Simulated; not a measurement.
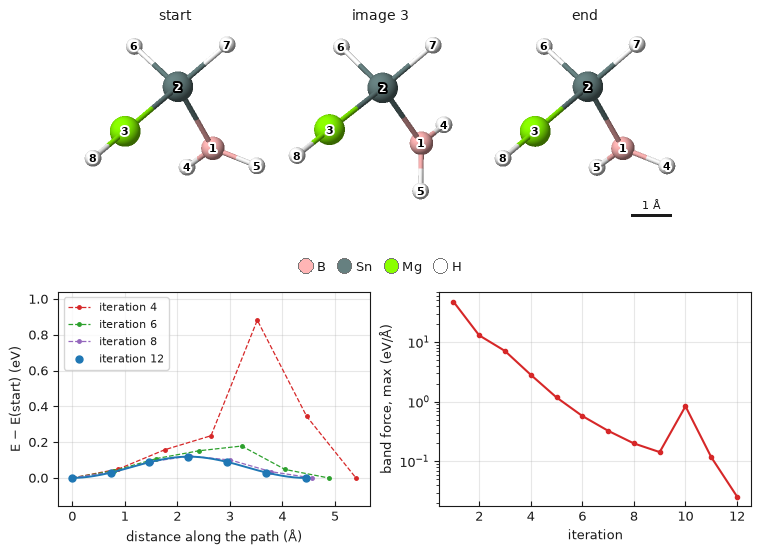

NEB run on MgBSnH5. Images are numbered from 0 (start) to 6 (end). The plot follows the band through its iterations. The picture is a ball-and-stick view, seen from a free direction.

Computed with an electronic-structure code, RKS BHLYP/def2-SVP. Settings: 5 movable images; climbing image; force threshold 0.03 eV/Å; iteration limit 60; starting path through a guess of the saddle point.

**Did the band converge, and can the barrier be trusted?**

The result is final at these settings. The band converged in 12 iterations. The largest component of the band force went from 48 to 0.026 eV/Å. The climbing image converged on the top of the path. Its vibrational analysis gives one imaginary mode (172i cm⁻¹), as a transition state must have. The first iteration put the highest image at 11.868 eV. The two ends have the same energy, and the highest point, image 3, lies 0.119 eV above the start.

The run took 3.2 min on 1 thread of Intel(R) Xeon(R) Platinum 8488C (Sapphire Rapids), with other jobs on the host, peak memory 0.19 GiB.
